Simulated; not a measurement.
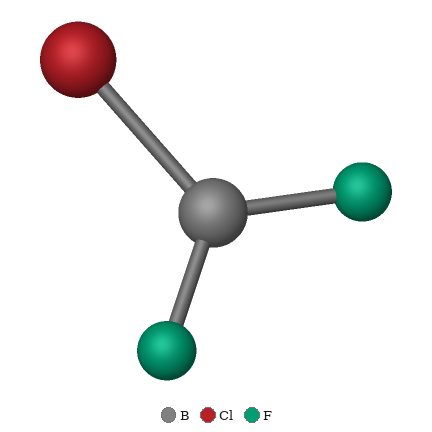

Harmonic vibrations computed with RKS PBE0-D4/def2-TZVP at a stationary point of the same level.

Question: How many imaginary frequencies does it have?

Answer: A minimum: no imaginary frequency, and the lowest mode lies at 341 cm⁻¹.

Question: List the wavenumbers.

Answer: 6 modes: 341, 424, 603, 701, 1261, 1458 cm⁻¹.

The PBE0-D4/def2-TZVP vibrational analysis behind this (4 atoms in its input) took 8 s (wall time) on 4 threads of Arm Neoverse V2. The host was shared, so the time is rough. The program was a development build.
